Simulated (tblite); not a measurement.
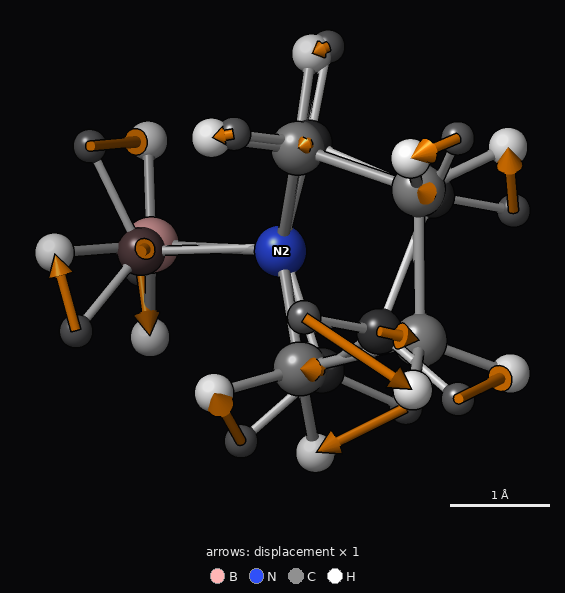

A relaxation of C4H11BN (charge −1). The starting structure is drawn faded, the final one solid; orange arrows show the displacements, at their true length. The two geometries are superimposed by the best rigid fit.

A ball-and-stick model, seen from a free direction.

Theory: tblite 0.8.0, GFN2-xTB geometry optimisation, gas phase. 

Q: Atoms of which element are displaced furthest, and by how much?

A: Hydrogen: up to 1.33 Å, against 0.50 Å for carbon.

Q: Describe the change and its energy.

A: The atom that moves furthest after the best rigid fit is an H atom (1.33 Å). Largest moves by element: H 1.33 Å, C 0.50 Å, B 0.27 Å, N 0.08 Å. Some distances before and after: B–H 1.178 → 1.242 Å, C–H 1.123 → 1.094 Å, B–N 1.530 → 1.555 Å, C–N 1.455 → 1.432 Å. Among the angles between lasting bonds that change: H–C–H 114.4° → 108.1°, H–C–H 113.5° → 107.3°, C–C–H 106.7° → 112.8°. Among other motions, torsion angles change about C–C by about 60°, C–C by about 50°, C–N by about 45°. The energy falls by 46.4 kJ/mol in 117 geometry steps.

The GFN2-xTB geometry optimisation behind this (17 atoms in its input) took 0.49 s of wall time on one thread of Intel Xeon Platinum 8488C, with a peak memory of 0.18 GiB. The host was shared with other jobs.
